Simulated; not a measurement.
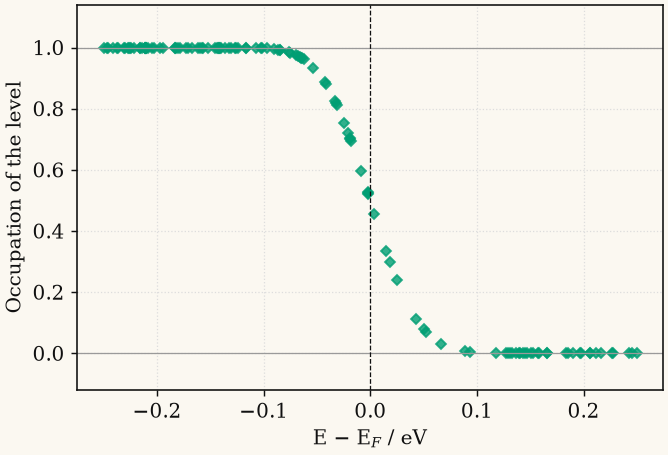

Occupations of the one-electron levels of the k mesh against their energy, from a run on CmC, space group P6_3/mmc (No. 194), 4 atoms in the cell, with the program.

> Name the smearing function and its width.

Gaussian smearing with a width of 0.05 eV. The occupations stay between 0 and 1 and die off fast, as an error function; the slope at the Fermi level is 1/(√π × width).

The run behind this (4 atoms in its input) took 25 s of wall time on 2 threads of Arm Neoverse V1, with a peak memory of 0.73 GiB. The host was shared with other jobs. The program was a development build.
